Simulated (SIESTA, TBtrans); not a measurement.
# Green-function transport: two Ir(111) faces with their outer planes 2.6 Å apart, first of a series, part 4 of 4

Aim: the trend of the conductance over a series that starts from two Ir(111) faces with their outer planes 2.6 Å apart. The current runs along the third cell vector; the first and last atoms are layers of the leads.

SIESTA 5.4.2 and TBtrans 5.4.2; PBE, numerical atomic orbitals (DZP), PseudoDojo norm-conserving files converted to PSML; Green functions with half-infinite leads (the session's first sound run).

So far, conductance (G₀): step 4 (transmission at zero bias, case gap 2.6 Å) 1.34; step 6 (another cell, case gap 3.1 Å) 0.944; step 8 (another cell, case gap 3.6 Å) 0.672; step 10 (another cell, case gap 4.1 Å) 0.337; step 12 (another cell, case gap 4.6 Å) 0.0895.

## (14) Transmission at zero bias, case gap 5.2 Å

This step: PBE, numerical atomic orbitals (DZP), PseudoDojo norm-conserving files converted to PSML; Hamiltonian of the periodic cell between leads' self-energies (TBtrans 5.4.2).

TBT.fdf reads:

```
TS.Voltage 0 eV
TBT.HS DEV.TSHS
%block TBT.k
  18 0 0 0.0
  0 18 0 0.0
  0 0 1 0.0
%endblock TBT.k
%block TBT.Contour.line
  from -1.02 eV to 1.02 eV
  delta 0.04 eV
  method mid-rule
%endblock TBT.Contour.line
TBT.T.Bulk true
TBT.DOS.Gf true
TBT.T.Eig 0
TBT.Elecs.Eta 0.0001 eV
%include DEV.fdf
```

Started as:

```sh
$ OMP_NUM_THREADS=1 mpirun -n 4 tbtrans TBT.fdf > s5.tbt0.out
```

Log:

```text
[set-up: chosen lines alone; mixer, timer, moment and ruler lines and repeats of a warning are left out throughout]
                           *  WELCOME TO TBtrans  *
reinit: Reading from file TBT.fdf
reinit: System Label: DEV
tbt: Number of transport k-points = 164
tbt: Electronic temperature (reference)             =  300.0000 K
tbt: No applied bias
tbt:           >> Electrodes <<
tbt: >> Left
tbt:   Chemical shift                               =    0.000000 eV
tbt:   Electronic temperature                       =  300.000000 K
[...]
tbt:   Chemical shift                               =    0.000000 eV
tbt:   Electronic temperature                       =  300.000000 K
tbt:   Electrode self-energy imaginary Eta          =  0.1000E-03 eV
ts:              >> TBtrans contour <<
 Left principal cell is perfect!
 Right principal cell is perfect!
Region (6): [A]-device
  [ 4 -- 9 ]
  [ 1 -- 3 ]
  [ 4 -- 5 ]
  [ 10 -- 12 ]
  [ 8 -- 9 ]
Region (4): [TRI] device region
tbt: [memory] sum of electrode and sparse: 6.529 MB
tbt: Estimated file size of DEV.TBT.nc: 7.380 MB
[...]
Currents (ensure entire Fermi function window):
Left -> Right, V [V] / I [A]:  0.00000     V /  0.00000     A
Left -> Right, V [V] / P [W]:  0.00000     V /  0.00000     W
```

Elapsed: 90 s, on 4 MPI ranks of Arm Neoverse N1, shared host; peak memory 0.24 GiB.

One spin. Table of transmission by energy, zero at the Fermi level:

```
energy (eV)  transmission
     -1.000        0.0523
     -0.880        0.0110
     -0.760       0.00584
     -0.640       0.00698
     -0.560        0.0218
     -0.520        0.0199
     -0.440        0.0217
     -0.400        0.0197
     -0.280        0.0121
     -0.160       0.00405
     -0.040       0.00371
      0.000       0.00378
      0.040       0.00415
      0.160       0.00423
      0.240        0.0109
      0.280       0.00400
      0.400       0.00393
      0.520       0.00422
      0.640       0.00396
      0.760       0.00651
      0.880       0.00354
      1.000       0.00337
```

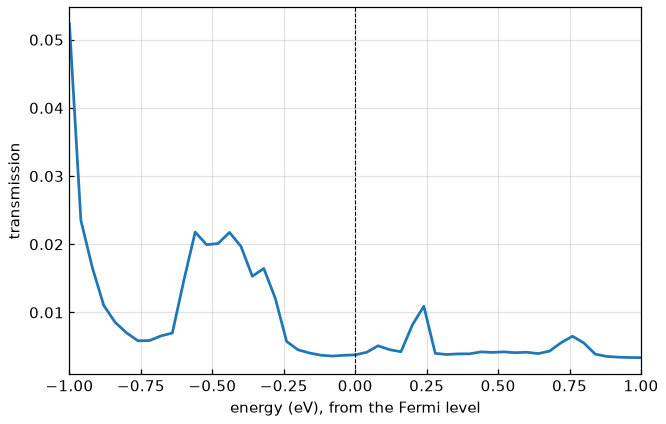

Transmission against energy.

The conductance is 0.00395 G0, 0.0029 times that of the case gap 2.6 Å. Per area that is a resistance of 0.212 Ω µm².

## (15) Side by side

The runs compared:

```
     case  conductance (G₀)
gap 2.6 Å             1.341
gap 3.1 Å            0.9439
gap 3.6 Å            0.6723
gap 4.1 Å            0.3367
gap 4.6 Å           0.08951
gap 5.2 Å          0.003950
```

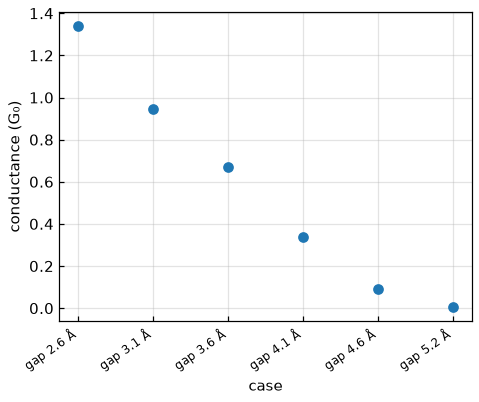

The series as plots.

The runs together. Transmission against energy, zero at the Fermi level:

```
energy (eV)  gap 2.6 Å  gap 3.1 Å  gap 3.6 Å  gap 4.1 Å  gap 4.6 Å  gap 5.2 Å
     -1.000       1.11      0.554      0.440      0.305      0.151     0.0523
     -0.800       1.15      0.696      0.523      0.334      0.118    0.00700
     -0.600       1.23      0.822      0.669      0.338     0.0894     0.0146
     -0.440       1.21      0.878      0.700      0.364     0.0856     0.0217
     -0.400       1.25      0.870      0.696      0.412      0.100     0.0197
     -0.360       1.23      0.816      0.661      0.428      0.134     0.0153
     -0.200       1.21      0.815      0.595      0.318     0.0935    0.00451
      0.000       1.36      0.949      0.674      0.333     0.0856    0.00378
      0.080       1.40      0.982      0.724      0.380      0.109    0.00511
      0.160       1.45       1.03      0.677      0.384     0.0928    0.00423
      0.200       1.43      0.995      0.673      0.354      0.134    0.00817
      0.400       1.47      0.906      0.561      0.270     0.0733    0.00393
      0.480       1.51      0.940      0.556      0.269     0.0746    0.00414
      0.600       1.43      0.895      0.560      0.285     0.0744    0.00416
      0.640       1.49      0.904      0.542      0.254     0.0691    0.00396
      0.800       1.26      0.806      0.466      0.245     0.0852    0.00552
      1.000      0.942      0.620      0.349      0.171     0.0527    0.00337
```

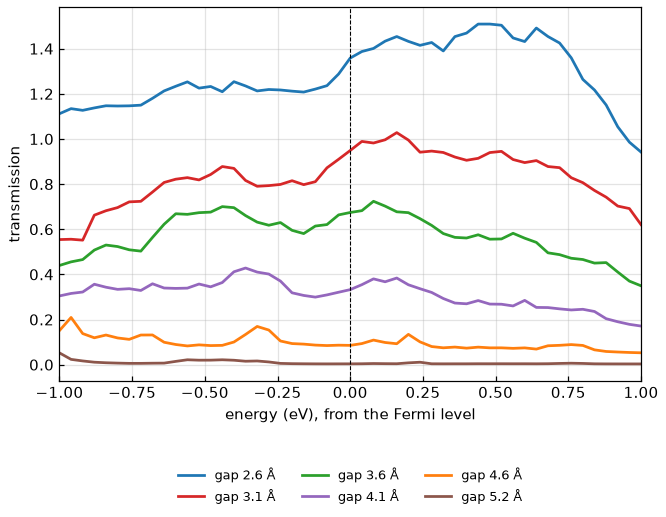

Transmission against energy.

## (16) Trend over the series

This step: conductance over a series of junctions (SIESTA post-processed).

The members are gathered to read the trend.

The conductance by gap:

```
gap (Å)  conductance (G0 = 2e²/h, a cell)
   2.60                              1.34
   3.10                             0.944
   3.60                             0.672
   4.10                             0.337
   4.60                            0.0895
   5.20                           0.00395
```

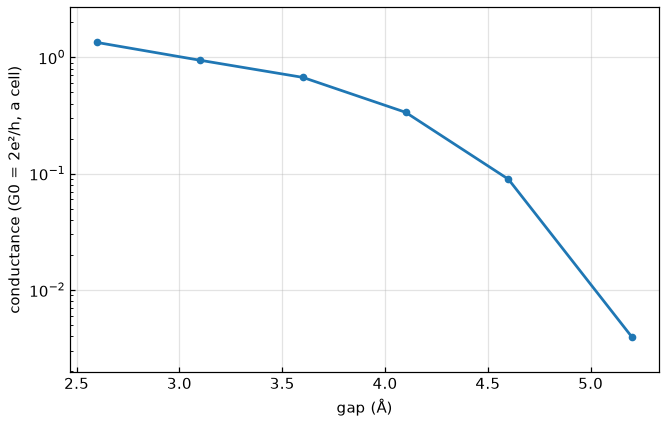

Conductance against gap.

## (17) Summary of results

- conductance, gap 2.6 Å: 1.34 G₀
- conductance, gap 5.2 Å: 0.00395 G₀

**Reading.** The conductance goes from 1.34 to 0.00395 G0 as the gap goes from 2.6 to 5.2 Å, falling at every step. Past the first member it decays as exp(−βx) with β = 2.53 per Å on average, but the local slope grows steadily, from 0.68 to 5.2. By hand from the second and last members: ln(0.944 / 0.00395) / (5.2 − 3.1) = 2.61. At the widest members the two faces are nearly out of reach of each other's confined orbitals, so the last points fall too fast. In the case gap 2.6 Å the junction passes 81 % of what the lead's channels allow. The geometry stands as built, unrelaxed; at zero bias the first case bears forces up to 1.7 eV/Å on atoms away from the electrode layers. In the case gap 4.6 Å T(E) doesn't run one way near the Fermi level; it lies from 0.085 to 0.11 within 0.08 eV. The transverse mesh and the energy step were not refined, so the conductance is not shown to be converged. Spin-orbit coupling is left out. Of the session's 22 records, 8 are not shown: repeated electrode runs and relaxations, cycles of the same form as earlier ones, some side tests of settings, or summaries that rest on unsound runs.

[Logs are printed without paths, hosts, clocks, repeated set-up lines and the standing remarks that a program may print on its own settings, such as how far it seeks lower states.]

[Hosts, paths, dates, database ids (printed as entryN), source tags and the programs' standing remarks are cut or masked in the printed files.]

[The hand estimate by Mott's formula is printed only where it lies within 25 % of the full integral.]
